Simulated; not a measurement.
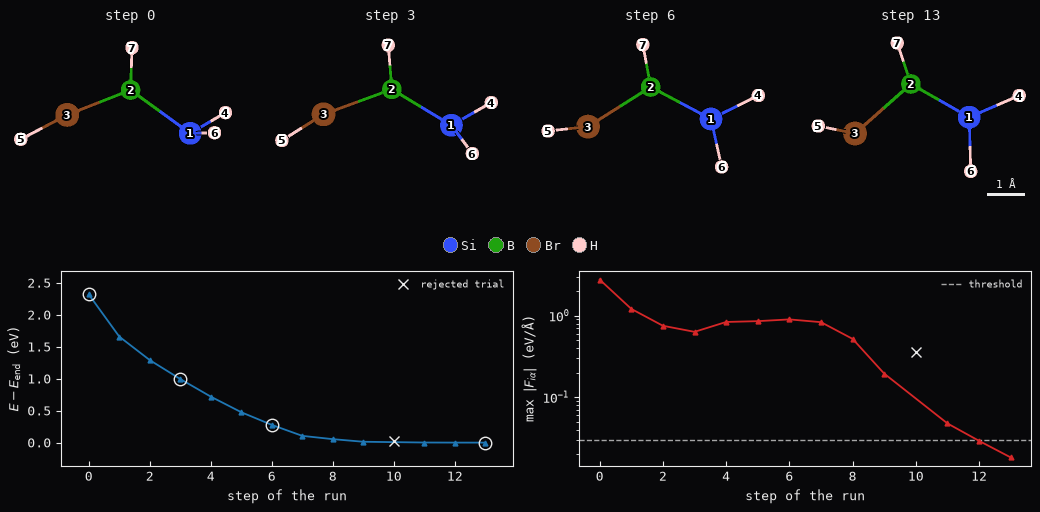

Frames of a relaxation of BSiH4Br, marked on the history of the run. A ball-and-stick model, seen face on.

Computed with RKS PBE-D4/def2-SVP. Set-up: force threshold 0.03 eV/Å; at most 250 steps.

### Describe the path.

The largest move after the best rigid fit is that of H6, 1.52 Å. Largest moves by element: H 1.52 Å, Br 0.55 Å, Si 0.48 Å, B 0.27 Å. Among the contacts that change: Si1–B2 2.011 → 1.861 Å, B2–Br3 1.898 → 2.041 Å, B2–H7 1.193 → 1.208 Å, Si1–H4 1.491 → 1.501 Å. Among the angles between lasting bonds that change: B2–Br3–H5 148.9° → 111.1°, Si1–B2–H7 123.4° → 138.9°, B2–Si1–H4 108.8° → 124.1°. Among other motions, groups turn about B2–Br3 by about 25°. After 12 accepted moves (13 points after the start) the energy has fallen by 2.319 eV. Largest force component: 2.8 eV/Å at the start, 0.018 eV/Å at the end. The line search rejected the trial step at point 10 of the run, counted from 0. Cost: 35 s on 2 threads of Intel Xeon Platinum 8175M @ 2.50GHz, on a shared host. From step 0 to 3: H6 moves most (0.57 Å), energy −1.324 eV. From step 3 to 6: H6 moves most (0.57 Å), energy −0.717 eV. From step 6 to 13: H6 moves most (0.46 Å), energy −0.277 eV.
